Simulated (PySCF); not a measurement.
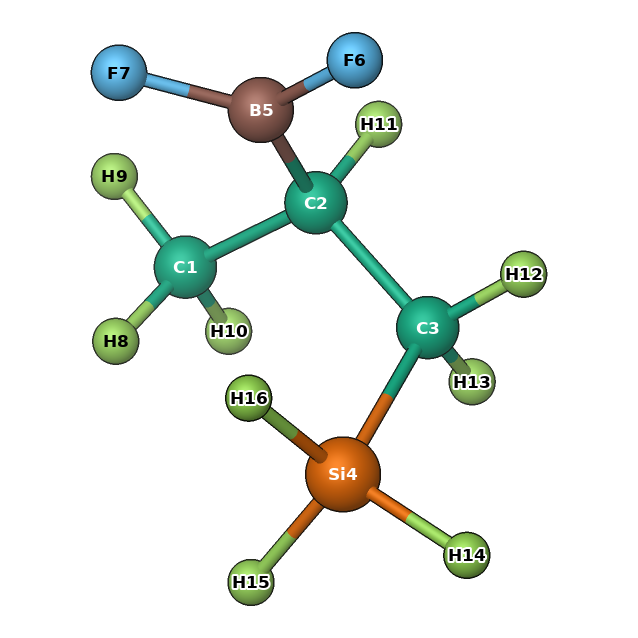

The computed structure is the end point of a GFN2-xTB optimisation. No frequency run is at hand to confirm it as a minimum. Method: B3LYP/pcJ-1 indirect spin-spin coupling, non-relativistic, gas phase (PySCF 2.14.0). Isotopes: 11B, 13C, 19F, 1H, 29Si.

Give the spin–spin coupling constants of these pairs, with the number of bonds between them: C3/Si4, Si4/H16, C2/F6, F6/F7, C1/F6, B5/H9.

```csv
pair,bonds apart,J (Hz)
"C3, Si4",1,−50.8
"Si4, H16",1,−203.1
"C2, F6",2,25.9
"F6, F7",2,−205.8
"C1, F6",3,4.0
"B5, H9",3,1.7
```

Density functionals are unreliable for couplings to fluorine, so those rows may be far off.

The geometry is semi-empirical. Around B, Si such bond lengths and angles can be off by a tenth of an ångström or more and by several degrees, and values that hang on the shape move with them.

Cost: the B3LYP/pcJ-1 indirect spin-spin coupling run behind this (16 atoms in its input) needed 97 s of wall time on one thread of Arm Neoverse V2, with a peak memory of 1.1 GiB. The host was shared with other jobs.
